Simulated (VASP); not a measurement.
# Gap, carriers and strain in BeH2, part 4 of 8

The runs below take BeH2 at its given cell and follow the band edges through several levels. The cell is generated by rule, not measured, and may not be a known phase.

VASP 6.6.1, plane waves and PAW; the level of theory is named at each step.

So far, least gap on mesh and path (eV): step 3 (bands on a dense mesh) 3.98; step 5 (k-mesh 12×12×6, points per path segment 16) 3.97.

## 6. Strained cell, atoms relaxed, strain hydrostatic -0.5 %

Level of this step: PBEsol; plane waves and PAW (Be, H); invented cell (VASP).

Strain can move atoms inside the cell where symmetry leaves them free, so a relaxation comes before the gap is read.

Contents of INCAR:

```
SYSTEM = BeH2
PREC = Accurate
ENCUT = 400
EDIFF = 1E-06
NELM = 100
ISMEAR = 0
SIGMA = 0.02
LREAL = .FALSE.
ALGO = Normal
GGA = PS
NBANDS = 8
LORBIT = 11
LWAVE = .FALSE.
LCHARG = .FALSE.
KPAR = 4
IBRION = 2
NSW = 30
ISIF = 2
EDIFFG = -0.003
```

Contents of POSCAR:

```
BeH2
1.0
    2.6032174582      0.0000000000      0.0000000000
   -1.3016087286      2.2544524502      0.0000000000
    0.0000000000      0.0000000000      5.0110190000
Be H
1 2
Direct
    0.0000000000      0.0000000000      0.0000000000
    0.3333333330      0.6666666670      0.1596339806
    0.6666666670      0.3333333330      0.8403660194
```

Contents of KPOINTS:

```
Automatic mesh
0
Gamma
12 12 6
0 0 0
```

Potentials, in the order of the species: Be and H (PBE family, release 64).

Command:

```bash
$ mpirun -np 4 vasp_std
```

The program printed:

```text
[... set-up lines as in an earlier step ...]
 entering main loop
       N       E                     dE             d eps       ncg     rms          rms(c)
DAV:   1    -0.554460333735E+01   -0.55446E+01   -0.16062E+03  1608   0.318E+02
DAV:   2    -0.104471993755E+02   -0.49026E+01   -0.48362E+01  2280   0.413E+01
DAV:   3    -0.105251986457E+02   -0.77999E-01   -0.77999E-01  1824   0.558E+00
DAV:   4    -0.105252808903E+02   -0.82245E-04   -0.82245E-04  2512   0.180E-01
DAV:   5    -0.105252809229E+02   -0.32634E-07   -0.32634E-07  1816   0.242E-03    0.340E+00
DAV:   6    -0.102558200061E+02    0.26946E+00   -0.18652E-01  1744   0.166E+00    0.184E+00
DAV:   7    -0.101351629162E+02    0.12066E+00   -0.31787E-01  1896   0.228E+00    0.243E-01
DAV:   8    -0.101392674374E+02   -0.41045E-02   -0.82908E-03  1672   0.457E-01    0.618E-02
DAV:   9    -0.101395332753E+02   -0.26584E-03   -0.41437E-04  2304   0.108E-01    0.274E-02
DAV:  10    -0.101397150105E+02   -0.18174E-03   -0.23728E-04  1928   0.688E-02    0.479E-03
DAV:  11    -0.101397189299E+02   -0.39194E-05   -0.78689E-06  1896   0.144E-02    0.452E-03
DAV:  12    -0.101397202859E+02   -0.13560E-05   -0.24249E-06  1976   0.819E-03    0.307E-04
DAV:  13    -0.101397202722E+02    0.13700E-07   -0.38657E-08  1472   0.131E-03
   1 F= -.10139720E+02 E0= -.10139720E+02  d E =-.101397E+02
 curvature:   0.00 expect dE= 0.000E+00 dE for cont linesearch  0.000E+00
 trial: gam= 0.00000 g(F)=  0.122E-03 g(S)=  0.000E+00 ort = 0.000E+00 (trialstep = 0.100E+01)
 search vector abs. value=  0.122E-03
 bond charge predicted
       N       E                     dE             d eps       ncg     rms          rms(c)
DAV:   1    -0.101398289141E+02   -0.10863E-03   -0.20192E-03  1608   0.298E-01    0.840E-03
DAV:   2    -0.101398282753E+02    0.63888E-06   -0.16618E-05  1760   0.287E-02    0.486E-03
DAV:   3    -0.101398274940E+02    0.78130E-06   -0.38334E-06  1928   0.674E-03
   2 F= -.10139827E+02 E0= -.10139827E+02  d E =-.107222E-03
 ZBRENT: can't locate minimum, use default step
 trial-energy change:   -0.000107  1 .order   -0.000108   -0.000122   -0.000093
 step:   4.0000(harm=  4.1637)  dis= 0.00687  next Energy=   -10.139975 (dE=-0.255E-03)
 bond charge predicted
       N       E                     dE             d eps       ncg     rms          rms(c)
DAV:   1    -0.101399822289E+02   -0.15395E-03   -0.18143E-02  1624   0.893E-01    0.253E-02
DAV:   2    -0.101399772270E+02    0.50019E-05   -0.14857E-04  1752   0.856E-02    0.147E-02
DAV:   3    -0.101399708131E+02    0.64139E-05   -0.34361E-05  1920   0.202E-02    0.144E-03
DAV:   4    -0.101399708440E+02   -0.30839E-07   -0.38393E-07  1552   0.438E-03
   3 F= -.10139971E+02 E0= -.10139971E+02  d E =-.250572E-03
 curvature:  -2.08 expect dE=-0.173E-06 dE for cont linesearch -0.173E-06
 trial: gam=-0.02539 g(F)=  0.831E-07 g(S)=  0.000E+00 ort = 0.319E-05 (trialstep = 0.160E+01)
 search vector abs. value=  0.157E-09
 reached required accuracy - stopping structural energy minimisation
```

It took 6.6 s on 4 MPI ranks of AMD EPYC 7R43, shared host; peak memory 0.48 GiB.

From OUTCAR (step 6):

```text
   ENCUT  =  400.0 eV  29.40 Ry    5.42 a.u.   4.25  4.25  8.17*2*pi/ulx,y,z

   NELECT =       4.0000    total number of electrons

 E-fermi :  -1.9563

 k-point     1 :       0.0000    0.0000    0.0000
  band No.  band energies     occupation
      1      -9.9327      2.00000
      2      -4.6437      2.00000
      3       3.2041      0.00000
      4      12.0303      0.00000
      5      12.0303      0.00000
      6      13.7930      0.00000
      7      15.5411      0.00000
    ...

  Total       -2.8746565     -2.8746565     -0.1425854     -0.0000000     -0.0000000      0.0000000
  in kB     -156.6098123   -156.6098123     -7.7679775     -0.0000000     -0.0000000      0.0000000
  external PRESSURE =    -106.9958674 kB  Pullay stress =       0.0000000 kB

 POSITION                                       TOTAL-FORCE (eV/Angst)
 -----------------------------------------------------------------------------------
      0.00000      0.00000      0.00000         0.000000      0.000000      0.000000
     -0.00000      1.50297      0.80680        -0.000000     -0.000000      0.000928
      1.30161      0.75148      4.20422        -0.000000      0.000000     -0.000928
 -----------------------------------------------------------------------------------
    total drift:                                0.000000      0.000000      0.000000

  FREE ENERGIE OF THE ION-ELECTRON SYSTEM (eV)
  ---------------------------------------------------
  free  energy   TOTEN  =       -10.1399708440 eV

  energy  without entropy=      -10.1399708440  energy(sigma->0) =      -10.13997084

[... 5 parts as in an earlier step ...]

[... 12 further parts left out ...]
```

Relaxation path:

```csv
step,energy less that of the first step (eV),largest force (eV/Å)
1,0.0000,0.0356
2,-0.0001,0.0270
3,-0.0003,0.0009
```

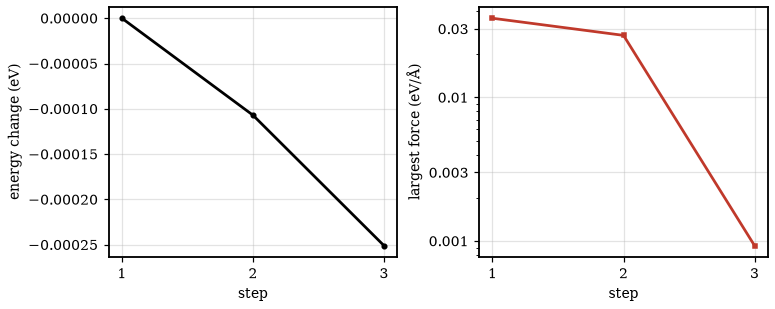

Energy and largest force along the relaxation.

Final coordinates:

```cif
data_structure
_symmetry_space_group_name_H-M 'P 1'
_symmetry_Int_Tables_number 1
_cell_length_a 2.6032
_cell_length_b 2.6032
_cell_length_c 5.0110
_cell_angle_alpha 90.000
_cell_angle_beta 90.000
_cell_angle_gamma 120.000
_cell_volume 29.41
loop_
_atom_site_label
_atom_site_type_symbol
_atom_site_fract_x
_atom_site_fract_y
_atom_site_fract_z
_atom_site_occupancy
Be1 Be 0.00000 0.00000 0.00000 1
H2 H 0.33333 0.66667 0.16100 1
H3 H 0.66667 0.33333 0.83900 1
```

Numbers from this step:

| Item | Value |
| --- | --- |
| SCF cycles | 20 |
| bands | 8 |
| free energy (TOTEN) | -10.14 eV |
| Fermi energy | -1.956 eV |
| pressure | -10.70 GPa |
| valence top at k | 0.25, 0.25, 0 |
| gap on the k-mesh | 4.062 eV |
| least direct gap on the k-mesh | 4.211 eV |

First to last step the energy falls by 0.000 eV; the largest move, 0.007 Å, is that of H2 and 1 other atom alike.

## 7. Bands of the strained cell, strain hydrostatic -0.5 %

The gap is read at the strained, relaxed geometry.

Changes to INCAR since step 6:

```diff
@@ -10,3 +10,3 @@
 GGA = PS
-NBANDS = 8
+NBANDS = 15
 LORBIT = 11
@@ -15,5 +15,2 @@
 KPAR = 4
-IBRION = 2
-NSW = 30
 ISIF = 2
-EDIFFG = -0.003
```

Contents of POSCAR:

```
BeH2
1.0
    2.6032174582      0.0000000000      0.0000000000
   -1.3016087286      2.2544524502      0.0000000000
    0.0000000000      0.0000000000      5.0110190000
Be H
1 2
Direct
    0.0000000000      0.0000000000      0.0000000000
    0.3333333330      0.6666666670      0.1610048540
    0.6666666670      0.3333333330      0.8389951460
```

KPOINTS is that of step 6.

Contents of KPOINTS_OPT:

```
Line mode
16
Line-mode
Reciprocal
  0.00000000   0.00000000   0.00000000 GAMMA
  0.50000000   0.00000000   0.00000000 M

  0.50000000   0.00000000   0.00000000 M
  0.33333333   0.33333333   0.00000000 K

  0.33333333   0.33333333   0.00000000 K
  0.00000000   0.00000000   0.00000000 GAMMA

  0.00000000   0.00000000   0.00000000 GAMMA
  0.00000000   0.00000000   0.50000000 A

  0.00000000   0.00000000   0.50000000 A
  0.50000000   0.00000000   0.50000000 L

  0.50000000   0.00000000   0.50000000 L
  0.33333333   0.33333333   0.50000000 H

  0.33333333   0.33333333   0.50000000 H
  0.00000000   0.00000000   0.50000000 A

  0.50000000   0.00000000   0.50000000 L
  0.50000000   0.00000000   0.00000000 M

  0.33333333   0.33333333   0.00000000 K
  0.33333333   0.33333333   0.50000000 H
```

Command:

```bash
$ mpirun -np 4 vasp_std
```

The program printed:

```text
[... set-up lines as in an earlier step ...]
 entering main loop
       N       E                     dE             d eps       ncg     rms          rms(c)
DAV:   1    -0.352720595538E+01   -0.35272E+01   -0.14005E+03  3008   0.169E+02
DAV:   2    -0.103749411197E+02   -0.68477E+01   -0.67192E+01  4076   0.418E+01
DAV:   3    -0.105200675092E+02   -0.14513E+00   -0.14507E+00  3658   0.441E+00
DAV:   4    -0.105202341312E+02   -0.16662E-03   -0.16662E-03  3742   0.168E-01
DAV:   5    -0.105202343498E+02   -0.21862E-06   -0.21861E-06  3637   0.599E-03    0.338E+00
DAV:   6    -0.102545146956E+02    0.26572E+00   -0.14771E-01  3490   0.878E-01    0.183E+00
DAV:   7    -0.101354206396E+02    0.11909E+00   -0.25729E-01  3693   0.123E+00    0.246E-01
DAV:   8    -0.101395175416E+02   -0.40969E-02   -0.66227E-03  3329   0.250E-01    0.677E-02
DAV:   9    -0.101397846834E+02   -0.26714E-03   -0.35590E-04  3924   0.616E-02    0.295E-02
DAV:  10    -0.101399659270E+02   -0.18124E-03   -0.21398E-04  3364   0.357E-02    0.628E-03
DAV:  11    -0.101399695824E+02   -0.36554E-05   -0.51413E-06  3959   0.727E-03    0.422E-03
DAV:  12    -0.101399708891E+02   -0.13067E-05   -0.15853E-06  3434   0.413E-03    0.383E-04
DAV:  13    -0.101399708734E+02    0.15654E-07   -0.20851E-08  2935   0.625E-04
   1 F= -.10139971E+02 E0= -.10139971E+02  d E =-.329013E-44
 Start KPOINTS_OPT (optional k-point list driver)
k-point batch [1-100\144]
       N       E                     dE             ncg
DAV:   1    -0.148959613826E+04   -0.12539E+05     3024
DAV:   2    -0.212771146583E+04   -0.63812E+03     4045
DAV:   3    -0.214089429709E+04   -0.13183E+02     3721
DAV:   4    -0.214090703165E+04   -0.12735E-01     3763
DAV:   5    -0.214090704609E+04   -0.14443E-04     3777
DAV:   6    -0.214090704612E+04   -0.27323E-07     3263
k-point batch [101-144\144]
       N       E                     dE             ncg
DAV:   1     0.503488870114E+04   -0.69436E+04     1320
DAV:   2     0.473254864910E+04   -0.30234E+03     1791
DAV:   3     0.472644204486E+04   -0.61066E+01     1572
DAV:   4     0.472643639214E+04   -0.56527E-02     1733
DAV:   5     0.472643638600E+04   -0.61346E-05     1593
DAV:   6     0.472643638599E+04   -0.10853E-07     1472
```

It took 11 s on 4 MPI ranks; peak memory 0.57 GiB.

OUTCAR, selected parts (step 7):

```text
   NELECT =       4.0000    total number of electrons

 E-fermi :  -1.9022

 k-point     1 :       0.0000    0.0000    0.0000
  band No.  band energies     occupation
      1      -9.9326      2.00000
      2      -4.6437      2.00000
      3       3.2038      0.00000
      4      12.0305      0.00000
      5      12.0305      0.00000
      6      13.7931      0.00000
      7      15.5413      0.00000
    ...

  Total       -2.8745188     -2.8745188     -0.1428152     -0.0000000      0.0000000      0.0000000
  in kB     -156.6023065   -156.6023065     -7.7804999     -0.0000000      0.0000000      0.0000000
  external PRESSURE =    -106.9950376 kB  Pullay stress =       0.0000000 kB

 POSITION                                       TOTAL-FORCE (eV/Angst)
 -----------------------------------------------------------------------------------
      0.00000      0.00000      0.00000        -0.000000      0.000000      0.000000
     -0.00000      1.50297      0.80680        -0.000000      0.000000      0.000979
      1.30161      0.75148      4.20422         0.000000      0.000000     -0.000979
 -----------------------------------------------------------------------------------
    total drift:                                0.000000      0.000000     -0.000000

  FREE ENERGIE OF THE ION-ELECTRON SYSTEM (eV)
  ---------------------------------------------------
  free  energy   TOTEN  =       -10.1399708734 eV

  energy  without entropy=      -10.1399708734  energy(sigma->0) =      -10.13997087

[... 8 parts as in an earlier step ...]

[... 9 further parts left out ...]
```

Numbers from this step:

- SCF cycles: 13
- bands: 15
- Fermi energy: -1.902 eV
- least gap on mesh and path: 3.985 eV
- least direct gap on mesh and path: 4.211 eV
- valence top at k: 0.2222, 0.2222, 0

Electronic bands along the path, in eV, zero at the valence-band top; v1 is the highest filled band, c1 the lowest empty one:

```csv
point,v2,v1,c1,c2,c3,c4
Γ,-7.91,-2.63,5.22,14.05,14.05,15.81
M,-3.81,-0.55,5.46,5.69,9.97,11.50
K,-1.76,-1.76,5.08,7.42,8.41,8.41
Γ,-7.91,-2.63,5.22,14.05,14.05,15.81
A,-7.80,-3.18,8.39,10.37,14.06,14.06
L,-3.77,-0.51,4.90,5.28,9.99,14.05
H,-1.73,-1.73,5.31,6.93,7.76,7.76
A,-7.80,-3.18,8.39,10.37,14.06,14.06
jump to L,-3.77,-0.51,4.90,5.28,9.99,14.05
M,-3.81,-0.55,5.46,5.69,9.97,11.50
jump to K,-1.76,-1.76,5.08,7.42,8.41,8.41
H,-1.73,-1.73,5.31,6.93,7.76,7.76
```

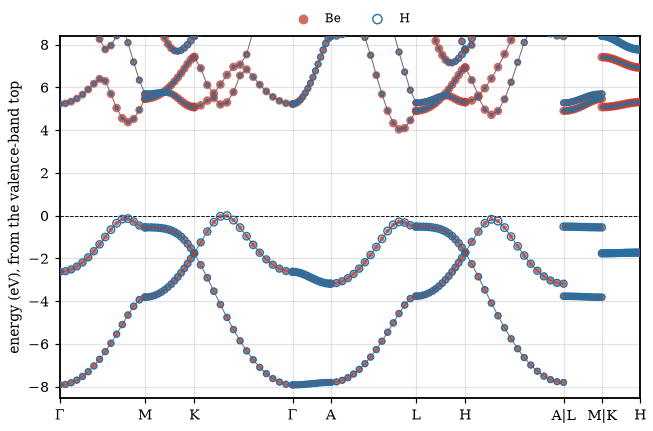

Electronic bands along the path; dots are coloured as in the legend, and their area grows with the weight.

Between step 5 and this run (strain hydrostatic -0.5 %) the value for the least gap on mesh and path moves from 3.97 eV to 3.98 eV.

## 8. Strained cell, atoms relaxed, strain hydrostatic 0.5 %

Changes to INCAR since step 7:

```diff
@@ -10,3 +10,3 @@
 GGA = PS
-NBANDS = 15
+NBANDS = 8
 LORBIT = 11
@@ -15,2 +15,5 @@
 KPAR = 4
+IBRION = 2
+NSW = 30
 ISIF = 2
+EDIFFG = -0.003
```

Contents of POSCAR:

```
BeH2
1.0
    2.6293804478      0.0000000000      0.0000000000
   -1.3146902234      2.2771102638      0.0000000000
    0.0000000000      0.0000000000      5.0613810000
Be H
1 2
Direct
    0.0000000000      0.0000000000      0.0000000000
    0.3333333330      0.6666666670      0.1596339806
    0.6666666670      0.3333333330      0.8403660194
```

KPOINTS is that of step 7.

Command:

```bash
$ mpirun -np 4 vasp_std
```

The program printed:

```text
[... set-up lines as in an earlier step ...]
 entering main loop
       N       E                     dE             d eps       ncg     rms          rms(c)
DAV:   1    -0.551203893880E+01   -0.55120E+01   -0.15306E+03  1632   0.311E+02
DAV:   2    -0.103803433424E+02   -0.48683E+01   -0.48683E+01  2336   0.408E+01
DAV:   3    -0.104522981167E+02   -0.71955E-01   -0.71955E-01  1816   0.531E+00
DAV:   4    -0.104523812256E+02   -0.83109E-04   -0.83109E-04  2600   0.178E-01
[...]
DAV:  11    -0.100819953828E+02   -0.39850E-05   -0.81086E-06  1864   0.146E-02    0.451E-03
DAV:  12    -0.100819967558E+02   -0.13729E-05   -0.25709E-06  1984   0.837E-03    0.305E-04
DAV:  13    -0.100819967382E+02    0.17604E-07   -0.32083E-08  1496   0.130E-03
   1 F= -.10081997E+02 E0= -.10081997E+02  d E =-.100820E+02
[...]
N       E                     dE             d eps       ncg     rms          rms(c)
DAV:   1    -0.100821280824E+02   -0.13133E-03   -0.24129E-03  1616   0.326E-01    0.898E-03
DAV:   2    -0.100821276606E+02    0.42177E-06   -0.19731E-05  1768   0.312E-02    0.520E-03
DAV:   3    -0.100821269318E+02    0.72883E-06   -0.44509E-06  1904   0.725E-03
   2 F= -.10082127E+02 E0= -.10082127E+02  d E =-.130194E-03
[...]
trial-energy change:   -0.000130  1 .order   -0.000130   -0.000147   -0.000113
 step:   4.0000(harm=  4.2859)  dis= 0.00754  next Energy=   -10.082313 (dE=-0.316E-03)
[...]
N       E                     dE             d eps       ncg     rms          rms(c)
DAV:   1    -0.100823198845E+02   -0.19222E-03   -0.21741E-02  1608   0.978E-01    0.271E-02
DAV:   2    -0.100823156743E+02    0.42102E-05   -0.17857E-04  1736   0.942E-02    0.157E-02
DAV:   3    -0.100823086825E+02    0.69918E-05   -0.39672E-05  1936   0.217E-02    0.149E-03
DAV:   4    -0.100823087136E+02   -0.31074E-07   -0.44030E-07  1600   0.470E-03
   3 F= -.10082309E+02 E0= -.10082309E+02  d E =-.311975E-03
[...]
reached required accuracy - stopping structural energy minimisation
```

Elapsed: 6.6 s, on 4 MPI ranks; peak memory 0.47 GiB; 24 s of CPU time.

OUTCAR, selected parts (step 8):

```text
  Total       -3.0714655     -3.0714655     -0.1445161     -0.0000000      0.0000000      0.0000000
  in kB     -162.3864211   -162.3864211     -7.6404723     -0.0000000      0.0000000      0.0000000
  external PRESSURE =    -110.8044382 kB  Pullay stress =       0.0000000 kB

 POSITION                                       TOTAL-FORCE (eV/Angst)
 -----------------------------------------------------------------------------------
      0.00000      0.00000      0.00000         0.000000      0.000000      0.000000
     -0.00000      1.51807      0.80043        -0.000000      0.000000     -0.002090
      1.31469      0.75904      4.26096         0.000000     -0.000000      0.002090
 -----------------------------------------------------------------------------------
    total drift:                                0.000000      0.000000      0.000000

  FREE ENERGIE OF THE ION-ELECTRON SYSTEM (eV)
  ---------------------------------------------------
  free  energy   TOTEN  =       -10.0823087136 eV

  energy  without entropy=      -10.0823087136  energy(sigma->0) =      -10.08230871

[... 2 parts as in an earlier step ...]

[... 2 further parts left out ...]
[key lines of the parts left out:]
E-fermi :  -2.0971
```

Relaxation path:

```csv
step,energy less that of the first step (eV),largest force (eV/Å)
1,0.0000,0.0391
2,-0.0001,0.0300
3,-0.0003,0.0021
```

Final coordinates:

```
Be H
1.0
     2.62938    0.00000    0.00000
    -1.31469    2.27711    0.00000
     0.00000    0.00000    5.06138
Be H
1 2
Direct
  0.00000 0.00000 0.00000
  0.33333 0.66667 0.15814
  0.66667 0.33333 0.84186
```

From the first step to the last the energy fell by 0.000 eV, and the largest move was 0.008 Å (H2 and 1 other atom alike).

(Part 4 of 8 ends here.)

[Lines on the potential files, build, host, timing and source positions are cut from VASP's logs without a mark.]

[Logs are printed without paths, hosts, clocks, repeated set-up lines and the standing remarks that a program may print on its own settings, such as how far it seeks lower states.]

[Hosts, paths, dates, database ids (printed as entryN), source tags and the programs' standing remarks are cut or masked in the printed files.]

[In band tables of VASP the shares of atoms and orbitals are scaled to a sum of 1 inside the atoms' spheres.]
